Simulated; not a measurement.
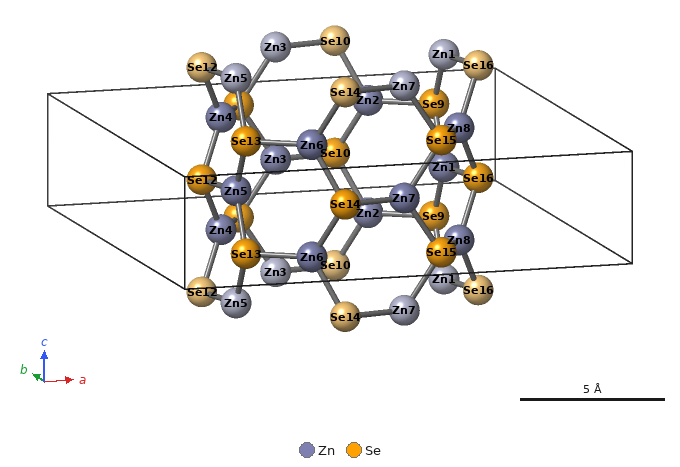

**Figure 1.** The structure (ball-and-stick view of the cell of the calculation, with the vacuum cut short, seen slightly off an axis; neighbours outside the cell are drawn fainter; atoms are numbered from 1 in the order of the input). An atom can appear more than once, as a periodic image. Near neighbours in the periodic cell (some may lie outside the picture): Zn has 3 Se at 2.38 to 2.40 Å; Se has 3 Zn at 2.38 to 2.40 Å.

Single-point calculation of ZnSe

System: ZnSe (16 atoms in the cell).
Method: DFT, PBE, plane waves, PAW, no spin polarisation.

Figures and captions count atoms from 1; the log counts them from 0 in places.

Input
```yaml
crystal:
  lattice:
    - [17.4, 0.0, 0.0]
    - [0.0, 17.7, 0.0]
    - [0.0, 0.0, 3.9839662476]
  atoms:
    - { symbol: Zn, position: [0.7369013483, 0.5610902681, 0.5] }
    - { symbol: Zn, position: [0.6235613201, 0.7078396137, 0.0] }
    - { symbol: Zn, position: [0.4378560765, 0.7328578053, 0.5] }
    - { symbol: Zn, position: [0.2885538844, 0.6214623858, 0.0] }
    - { symbol: Zn, position: [0.2630986517, 0.4389097319, 0.5] }
    - { symbol: Zn, position: [0.3764386799, 0.2921603863, 0.0] }
    - { symbol: Zn, position: [0.5621439235, 0.2671421947, 0.5] }
    - { symbol: Zn, position: [0.7114461156, 0.3785376142, 0.0] }
    - { symbol: Se, position: [0.7396431344, 0.6365785687, 0.0] }
    - { symbol: Se, position: [0.5712066324, 0.7631354244, 0.5] }
    - { symbol: Se, position: [0.3610661263, 0.7355625245, 0.0] }
    - { symbol: Se, position: [0.2322981449, 0.5700006545, 0.5] }
    - { symbol: Se, position: [0.2603568656, 0.3634214313, 0.0] }
    - { symbol: Se, position: [0.4287933676, 0.2368645756, 0.5] }
    - { symbol: Se, position: [0.6389338737, 0.2644374755, 0.0] }
    - { symbol: Se, position: [0.7677018551, 0.4299993455, 0.5] }
basis:
  ecutwfc: 420
  precision: f64
kpoints:
  mp_grid: { grid: [1, 1, 11] }
hamiltonian:
  xc: pbe
scf:
  occupations: { method: gaussian, width: 0.05 }
  eigensolver: { kind: davidson }
output:
  forces: true
  eigenvalues: true
  stress: true
```

Command:
```bash
dft run input.yaml --threads 4 --pin off --max-ram 11264MiB --backend cpu --events-out ev --progress --plain --runs-dir out
```

Log
```
Engine: dft, aarch64-unknown-linux-gnu
Pseudopotentials: kind: paw
Pseudopotential: Zn, paw, valence charge 12, recommended cutoff 420 eV (normal), Zn.paw
Pseudopotential: Se, paw, valence charge 16, recommended cutoff 420 eV (normal), Se.paw
Functional definition: PBE
  parameter kappa = 0.804
  parameter beta = 0.06672455060314922
  exchange = pbe_x(kappa = kappa, mu = beta*pi^2/3)
  correlation = pbe_c(beta = beta)
Crystal: 16 atoms, lattice volume = 1226.982 Å³
Basis set: ecut = 420 eV, 24053 PW (Γ), exchange–correlation on 240×240×54 points (8 copies of the dense FFT grid, shifted against one another)
Bands: 135, of which v1, the nominal top of the filled ones, is band 112 counted from 1 (111 counted from 0)
Symmetry: 4 space group operations
Space group: P2/m (ITA 10), of the structure as read, at distance tolerance 1.1e-4 Å
k-points: 6 of 11
Non-local potential: Zn, projectors of the file, l = 0: 2, l = 1: 2, l = 2: 3, l = 3: 1
Non-local potential: Se, projectors of the file, l = 0: 2, l = 1: 2, l = 2: 3, l = 3: 1
PAW form: soft (Blöchl's): semilocal exchange-correlation on the pseudo side does not see the compensation charge
PAW one-centre angular grid: Zn, 590 points (default); XC on 64 Gauss nodes
PAW one-centre angular grid: Se, 590 points (default); XC on 64 Gauss nodes
Initial density: superposition of atomic densities (neutral atoms: chi_scale 0, normalization atom), corrected by the library's trained network
Initial wavefunctions: pseudopotential atomic-orbital guess
Functional: x = pbe(κ = 0.804, μ = 0.2195149727645171), c = pbe(β = 0.06672455060314922)
SCF iter   1: F=—  HF=-70313.397924 eV  |F-HF|=—  |Δ(HF+E_count)|=         —  Δρ=1.05e-3  dr2=3.15e-2  ethr=1.77e-3  ⟨swp⟩=18.8  Hψ=4126  notcnv=2
preconditioner: auto → Resta (q_TF=auto, 2.055 Å⁻¹)  ε∞=2.6  [insulator: Δε(μ)=2.116 eV  Ē_g=10.144 eV  σ=0.050 eV  W_gap=1.00  n_scr=190 (ndim 8)  ℏωp=12.7 eV  f_vac=0.647  D(μ)=0.00/eV (n_scr^D=0)  ε∞_Penn≈2.6  vacuum switching on, ρ_ref=7.5e-3 e/Å³]
iter 2 solved again at ethr=1.38e-6 eV; its pass at ethr=1.40e-5 eV (dr2=3.09e-3 eV) is discarded
SCF iter   2: F=—  HF=-70313.398303 eV  |F-HF|=—  |Δ(HF+E_count)|=   3.79e-4  Δρ=4.68e-4  dr2=3.08e-3  ethr=1.38e-6  ⟨swp⟩=3.5  Hψ=3783  notcnv=0  defer=7
SCF iter   3: F=—  HF=-70313.400418 eV  |F-HF|=—  |Δ(HF+E_count)|=   2.11e-3  Δρ=1.87e-4  dr2=6.23e-4  ethr=1.37e-6  ⟨swp⟩=3.0  Hψ=1580  notcnv=0
automatic band count: iteration 3 solves 125 bands in place of 135: the levels show a gap, and the empty bands left out lie too high to hold charge; the band table lists the bands solved (type scf.n_extra_bands for more)
SCF iter   4: F=—  HF=-70313.400971 eV  |F-HF|=—  |Δ(HF+E_count)|=   5.53e-4  Δρ=7.26e-5  dr2=6.25e-5  ethr=2.78e-7  ⟨swp⟩=3.5  Hψ=1875  notcnv=0  defer=1
SCF iter   5: F=—  HF=-70313.401080 eV  |F-HF|=—  |Δ(HF+E_count)|=   1.09e-4  Δρ=5.32e-5  dr2=2.49e-5  ethr=2.79e-8  ⟨swp⟩=4.0  Hψ=2075  notcnv=0
SCF iter   6: F=—  HF=-70313.401088 eV  |F-HF|=—  |Δ(HF+E_count)|=   7.86e-6  Δρ=1.46e-5  dr2=3.40e-6  ethr=1.11e-8  ⟨swp⟩=4.0  Hψ=1913  notcnv=0
SCF iter   7: F=—  HF=-70313.401088 eV  |F-HF|=—  |Δ(HF+E_count)|=   2.59e-7  Δρ=9.35e-6  dr2=8.56e-7  ethr=1.52e-9  ⟨swp⟩=3.0  Hψ=1814  notcnv=0
SCF iter   8: F=—  HF=-70313.401088 eV  |F-HF|=—  |Δ(HF+E_count)|=   4.82e-8  Δρ=3.15e-6  dr2=1.02e-7  ethr=3.82e-10  ⟨swp⟩=3.0  Hψ=1663  notcnv=0
SCF iter   9: F=-70313.401088 eV  HF=-70313.401088 eV  |F-HF|=1.66e-9  |Δ(HF+E_count)|=   7.87e-8  Δρ=3.66e-7  dr2=4.81e-9  ethr=4.53e-11  ⟨swp⟩=4.0  Hψ=1833  notcnv=0
SCF 1 converged in 9 iterations: F = -70313.401088 eV  dr2 = 4.81e-9
  Residual-converged pass: ⟨swp⟩=3.0  Hψ=1724  notcnv=0  max |occ|·‖R‖ = 6.1e-6 eV (tolerance 6.7e-6 eV)  dr2=5.89e-9  dr2_onsite=3.86e-10  max |Δocc| = 3.4e-203
  greatest PAW one-centre occupation: 1.000 electrons in one spin orbital (limit 2), on the Se atom at site 14 (counted from 0), in its partial waves of l = 2
SCF converged after 9 iterations
Free energy (F): -70313.401088 eV
Harris-Foulkes:  -70313.401088 eV  (|F-HF|=1.66e-9)
Internal energy: -70313.401088 eV  (E = F + TS)
E sigma→0 (E₀):  -70313.401088 eV
Fermi energy:    -0.966108 eV
--- Per-component energies (eV) ---
  E_band       = -4950.849065
  E_kinetic    = 1988.184544
  E_local      = -100421.604655  (includes V_loc(G=0)·N_el)
  E_nonlocal   = 144.747982
  E_hartree    = 47974.724275
  E_xc         = -1924.326160
  E_vxc        = -1190.834105  (∫ρ·V_xc dr)
  E_paw        = -29911.886382  (= ΣΔE_a)
  E_vpaw       = -1420.772651  (= ΣTr[D̂ρ^β])
  E_aug_tail   = -0.007686  (compensation charges beyond the density's cutoff)
  E_ewald      = 11836.766994
  E_smearing   = -0.000000  (= −TS)
  E_closure    = -0.000000  (closes the sum)
  Σ components = -70313.401088   (vs F -70313.401088, Δ=0.00e0)
--- Forces (eV/Å), atoms counted from 1 ---
  atom   1  Zn     0.00107959    -0.00108467    -0.00000000
  atom   2  Zn     0.00142420     0.00005998     0.00000000
  atom   3  Zn     0.00106760     0.00107797     0.00000000
  atom   4  Zn    -0.00006307     0.00139772     0.00000000
  atom   5  Zn    -0.00107959     0.00108467     0.00000000
  atom   6  Zn    -0.00142420    -0.00005998    -0.00000000
  atom   7  Zn    -0.00106760    -0.00107797    -0.00000000
  atom   8  Zn     0.00006307    -0.00139772    -0.00000000
  atom   9  Se    -0.00032939     0.00107905     0.00000000
  atom  10  Se    -0.00112059     0.00041645     0.00000000
  atom  11  Se    -0.00106165    -0.00034492    -0.00000000
  atom  12  Se    -0.00046250    -0.00111245    -0.00000000
  atom  13  Se     0.00032939    -0.00107905    -0.00000000
  atom  14  Se     0.00112059    -0.00041645    -0.00000000
  atom  15  Se     0.00106165     0.00034492     0.00000000
  atom  16  Se     0.00046250     0.00111245     0.00000000
  max |Σ_I F_I| component: 2.17e-19 eV/Å
--- Stress (GPa, compression-positive) ---
        0.001616      -0.000019      -0.000000
       -0.000019       0.001774      -0.000000
       -0.000000      -0.000000      -0.003118
  P = ⅓ Tr σ = 0.0001 GPa (0.001 kbar)
--- Band table (eV; the first three rows and the last of 6) ---
  k-point 0: bands = ["-48.5298", "-48.5298", "-48.5297", "-48.5297", "-48.5294", "-48.5294", "-48.5294", "-48.5294", "-48.5275", "-48.5275", "-48.5274", "-48.5274", "-48.5272", "-48.5272", "-48.5271", "-48.5271", "-48.4793", "-48.4793", "-48.4792", "-48.4792", "-48.4790", "-48.4790", "-48.4789", "-48.4789", "-48.4767", "-48.4767", "-48.4767", "-48.4767", "-48.4764", "-48.4764", "-48.4764", "-48.4764", "-48.4619", "-48.4619", "-48.4618", "-48.4618", "-48.4616", "-48.4616", "-48.4615", "-48.4615", "-14.4500", "-14.3764", "-14.3764", "-14.1907", "-14.1905", "-13.9915", "-13.9914", "-13.9044", "-8.4693", "-8.4328", "-8.4328", "-8.4042", "-8.4042", "-8.4010", "-8.3875", "-8.3874", "-8.3407", "-8.3405", "-8.3153", "-8.3153", "-8.2566", "-8.2443", "-8.2443", "-8.2129", "-8.2058", "-8.1954", "-8.1953", "-8.1499", "-8.1498", "-8.1005", "-8.1005", "-8.0828", "-8.0824", "-8.0823", "-8.0805", "-8.0803", "-8.0786", "-8.0738", "-8.0738", "-8.0706", "-8.0467", "-8.0431", "-8.0430", "-8.0235", "-8.0234", "-7.9993", "-7.9993", "-7.9840", "-6.2228", "-5.8490", "-5.8489", "-5.0343", "-5.0342", "-4.6362", "-4.5955", "-4.5954", "-3.3387", "-3.2677", "-3.2658", "-3.1676", "-3.1676", "-3.0119", "-3.0117", "-2.8939", "-2.8937", "-2.7334", "-2.7332", "-2.6791", "-2.4641", "-2.2536", "-2.2536", "-2.0347", "0.1025", "0.7009", "0.7033", "1.2765", "1.2866", "1.3236", "1.3513", "1.3622", "1.3628", "2.1735", "2.1742", "2.6687", "2.8781"]
  k-point 1: bands = ["-48.5297", "-48.5297", "-48.5297", "-48.5297", "-48.5294", "-48.5294", "-48.5294", "-48.5294", "-48.5275", "-48.5275", "-48.5274", "-48.5274", "-48.5272", "-48.5272", "-48.5271", "-48.5271", "-48.4793", "-48.4793", "-48.4792", "-48.4792", "-48.4790", "-48.4790", "-48.4789", "-48.4789", "-48.4767", "-48.4767", "-48.4767", "-48.4767", "-48.4764", "-48.4764", "-48.4764", "-48.4764", "-48.4619", "-48.4619", "-48.4618", "-48.4618", "-48.4616", "-48.4616", "-48.4615", "-48.4615", "-14.4182", "-14.3468", "-14.3468", "-14.1669", "-14.1667", "-13.9747", "-13.9746", "-13.8910", "-8.4731", "-8.4419", "-8.4418", "-8.3910", "-8.3909", "-8.3861", "-8.3834", "-8.3834", "-8.3242", "-8.3241", "-8.3204", "-8.3204", "-8.2677", "-8.2322", "-8.2321", "-8.2091", "-8.1968", "-8.1927", "-8.1926", "-8.1518", "-8.1516", "-8.1054", "-8.1054", "-8.0831", "-8.0831", "-8.0819", "-8.0813", "-8.0811", "-8.0804", "-8.0785", "-8.0755", "-8.0755", "-8.0418", "-8.0372", "-8.0372", "-8.0181", "-8.0179", "-7.9887", "-7.9887", "-7.9635", "-6.1877", "-5.8316", "-5.8315", "-5.0555", "-5.0553", "-4.6100", "-4.5933", "-4.5932", "-3.6410", "-3.4645", "-3.4645", "-3.2887", "-3.2872", "-3.1214", "-3.1212", "-2.9528", "-2.9525", "-2.8636", "-2.8634", "-2.6609", "-2.6138", "-2.4793", "-2.4792", "-2.3662", "0.4650", "0.9684", "0.9711", "1.4089", "1.5552", "1.5668", "1.6273", "1.6685", "1.6694", "2.1610", "2.1618", "2.8387", "2.9296"]
  k-point 2: bands = ["-48.5297", "-48.5297", "-48.5296", "-48.5296", "-48.5294", "-48.5294", "-48.5293", "-48.5293", "-48.5275", "-48.5275", "-48.5274", "-48.5274", "-48.5272", "-48.5272", "-48.5272", "-48.5272", "-48.4793", "-48.4793", "-48.4792", "-48.4792", "-48.4790", "-48.4790", "-48.4789", "-48.4789", "-48.4767", "-48.4767", "-48.4767", "-48.4767", "-48.4764", "-48.4764", "-48.4764", "-48.4764", "-48.4619", "-48.4619", "-48.4618", "-48.4618", "-48.4615", "-48.4615", "-48.4615", "-48.4615", "-14.3284", "-14.2636", "-14.2635", "-14.1016", "-14.1014", "-13.9306", "-13.9305", "-13.8569", "-8.4775", "-8.4469", "-8.4469", "-8.3876", "-8.3875", "-8.3469", "-8.3419", "-8.3419", "-8.3236", "-8.3236", "-8.2914", "-8.2913", "-8.2821", "-8.2164", "-8.2164", "-8.1966", "-8.1924", "-8.1829", "-8.1829", "-8.1565", "-8.1564", "-8.1202", "-8.1202", "-8.1003", "-8.0841", "-8.0837", "-8.0836", "-8.0811", "-8.0809", "-8.0760", "-8.0752", "-8.0752", "-8.0304", "-8.0234", "-8.0234", "-8.0025", "-8.0023", "-7.9554", "-7.9554", "-7.9076", "-6.0994", "-5.8131", "-5.8130", "-5.1855", "-5.1853", "-4.6816", "-4.6815", "-4.5982", "-4.2568", "-4.0339", "-4.0339", "-3.5584", "-3.5582", "-3.4434", "-3.4432", "-3.2158", "-3.0820", "-3.0806", "-2.8069", "-2.8067", "-2.7603", "-2.7602", "-2.6606", "-2.6261", "1.0402", "1.3964", "1.3992", "1.5951", "1.9562", "1.9675", "2.0197", "2.0666", "2.0676", "2.0909", "2.0918", "2.7173", "2.7796"]
  k-point 5: bands = ["-48.5295", "-48.5295", "-48.5295", "-48.5295", "-48.5292", "-48.5292", "-48.5292", "-48.5292", "-48.5276", "-48.5276", "-48.5275", "-48.5275", "-48.5273", "-48.5273", "-48.5272", "-48.5272", "-48.4794", "-48.4794", "-48.4793", "-48.4793", "-48.4790", "-48.4790", "-48.4790", "-48.4790", "-48.4767", "-48.4767", "-48.4767", "-48.4767", "-48.4764", "-48.4764", "-48.4764", "-48.4764", "-48.4618", "-48.4618", "-48.4617", "-48.4617", "-48.4615", "-48.4615", "-48.4615", "-48.4615", "-13.9207", "-13.9062", "-13.9062", "-13.8739", "-13.8737", "-13.8456", "-13.8455", "-13.8351", "-8.4041", "-8.3740", "-8.3740", "-8.3560", "-8.3419", "-8.3419", "-8.3334", "-8.3334", "-8.2061", "-8.2060", "-8.2023", "-8.2022", "-8.1998", "-8.1998", "-8.1978", "-8.1877", "-8.1691", "-8.1606", "-8.1561", "-8.1561", "-8.1555", "-8.1554", "-8.1544", "-8.1543", "-8.0689", "-8.0689", "-8.0688", "-8.0682", "-8.0682", "-8.0662", "-8.0661", "-8.0650", "-7.9150", "-7.9149", "-7.9115", "-7.9114", "-7.9077", "-7.8601", "-7.8601", "-7.8257", "-6.2802", "-6.2800", "-6.2436", "-6.2436", "-6.1161", "-6.0597", "-6.0597", "-5.8658", "-4.4737", "-4.1008", "-4.1007", "-4.0074", "-3.7260", "-3.7259", "-3.5746", "-3.5745", "-3.0970", "-3.0861", "-3.0861", "-3.0323", "-3.0313", "-2.8786", "-2.8786", "-2.8365", "1.6168", "1.6223", "1.6488", "1.7095", "1.7357", "1.7363", "1.7403", "1.7410", "1.8339", "1.8372", "2.0678", "2.0687", "2.4588"]
```

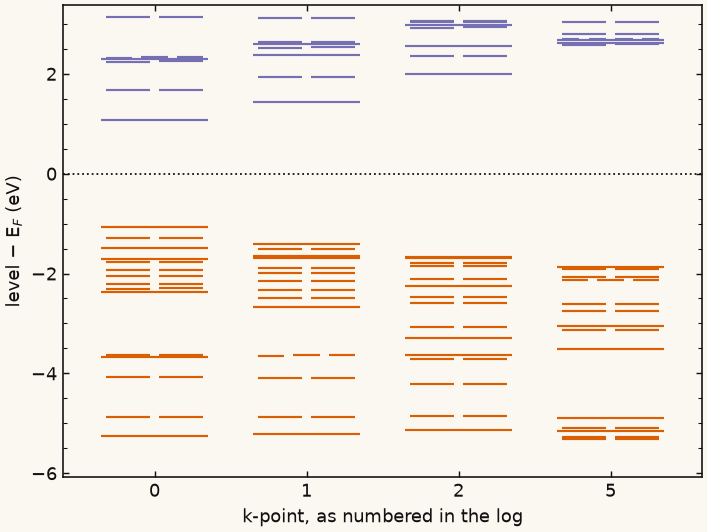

**Figure 2.** Kohn–Sham levels near the Fermi level (dotted) at the few k-points that the log prints; levels within 0.02 eV of each other stand side by side. Among these points the highest filled and lowest empty levels are 2.14 eV apart, which is the gap on the mesh.

Summary

| quantity | value |
| --- | --- |
| outcome | converged |
| electrons treated | 224 |
| free energy | −70313.4011 eV |
| Fermi energy | −0.966 eV |
| gap on the k-point mesh | 2.14 eV |
| largest force (length of the vector) | 0.002 eV/Å |
| hardware | 4 threads of Arm Neoverse V1, 24 GiB of memory available, shared host |
| wall time | 55 s (CPU time 3.6 min) |
| peak memory | 3.5 GiB |

Remarks

Settings chosen away from the usual ones: scf.eigensolver.kind set to davidson; basis.precision set to f64.
